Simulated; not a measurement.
## Electronic structure of FGe2H5O in real space

Input

```
crystal:
  periodic: [false, false, false]
  atoms:
    - { symbol: Ge, position_ang: [0.278331, 0.06522, -0.01263] }
    - { symbol: O, position_ang: [0.684578, -0.096046, 1.701347] }
    - { symbol: H, position_ang: [-0.077913, -0.142748, 2.309354] }
    - { symbol: H, position_ang: [1.788997, -0.048461, -0.259141] }
    - { symbol: Ge, position_ang: [-1.058583, 1.968576, -0.759133] }
    - { symbol: H, position_ang: [-2.499872, 1.46572, -0.999703] }
    - { symbol: H, position_ang: [-1.055419, 3.08225, 0.317492] }
    - { symbol: H, position_ang: [-0.470943, 2.532102, -2.077604] }
    - { symbol: F, position_ang: [-0.600477, -1.377813, -0.534684] }
basis:
  gaussian: { orbitals: def2-SVP }
hamiltonian:
  xc: pbe
  dispersion: d4
relax:
  f_tol: 0.03
  max_steps: 50
output:
  orbitals: {}
```

Launched as:

```sh
dft run input.yaml --threads 4 --pin off --max-ram 5120MiB --backend cpu --events-out ev --progress --plain --runs-dir out
```

The fields are those of the run's last geometry, not of the input's.

All numbers below come from RKS PBE-D4/def2-SVP.

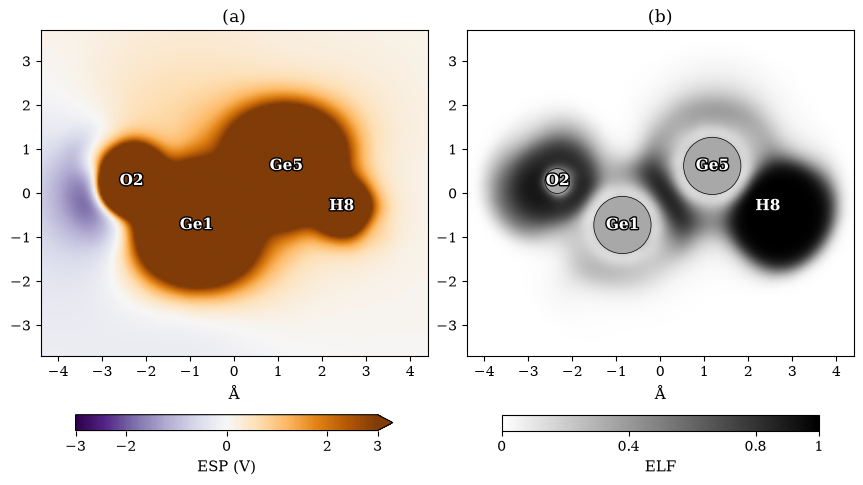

Figure 1. (a) molecular electrostatic potential; (b) ELF on the plane of atoms Ge1, Ge5 and H8. Grey discs cover the atomic cores in the ELF map.

What does the map show?

Atoms in the plane: Ge, O and H.
Ge–O (1.79 Å): the ELF peaks at about 0.85 in the valence shell of O, 0.6 Å from its nucleus, and is about 0.35 at the midpoint.
Ge–Ge (2.44 Å): the ELF peaks at about 0.85 between the atoms: a shared electron pair.
Ge–H (1.55 Å): the ELF climbs to about 1 towards the hydrogen.
The ELF also peaks beside O2, away from the bonds: lone-pair regions.
In this plane, outside the dense part of the molecule, the potential is most negative (−1.8 V) near O2.

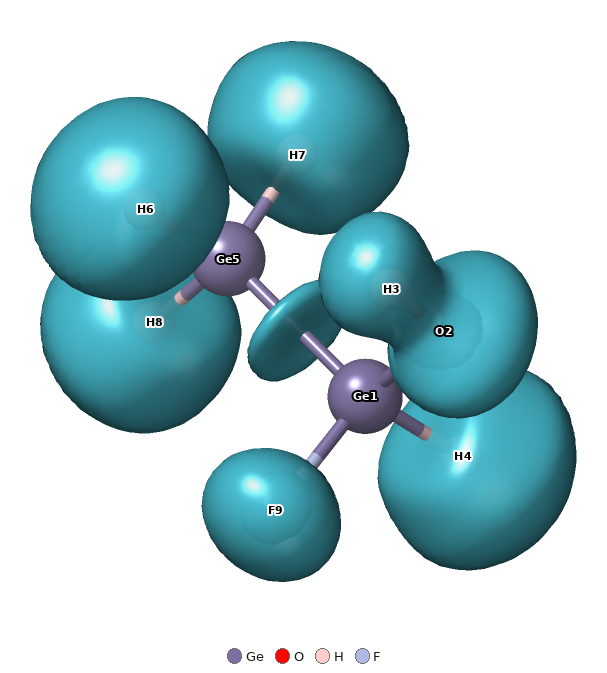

Figure 2. Isosurface of the electron localisation function at 0.75 (cyan), seen at an oblique angle. Only the valence region is drawn (cores and ρ < 0.01 e/Å³ removed).

Where are the electrons localised?

The surface consists of one region between bonded Ge–Ge atoms (shared pairs), four regions around hydrogen nuclei, one region wrapped around F (its valence shell) and one joined region spread over several atoms (H, O), in which their bonds and any lone pairs are merged.


Ge–F (1.77 Å): the ELF peaks at about 0.80 in the valence shell of F, 0.5 Å from its nucleus, and is about 0.25 at the midpoint.

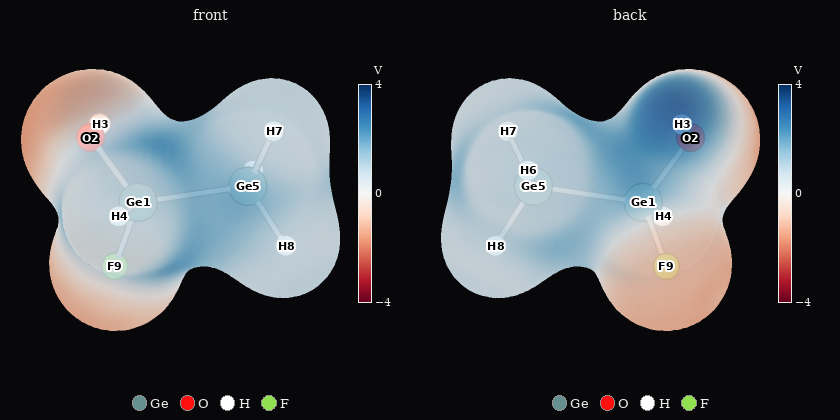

Figure 3. The electrostatic potential painted on the density surface at 0.004 e/bohr³, seen from the front and from behind; the colour scale runs from red (negative) to blue (positive).

Describe the electrostatic potential map.

The most negative region (about −1.6 V, or −37 kcal/mol for a unit charge) lies over O2, the most positive (about +3.2 V, or +74 kcal/mol for a unit charge) over H3. O2 is a likely acceptor of a hydrogen bond.

Run time: the PBE-D4/def2-SVP relaxation behind this (9 atoms in its input) took 17 s of wall time on 4 threads of Arm Neoverse V1, with a peak memory of 0.15 GiB. The host was shared with other jobs. The program was a development build.
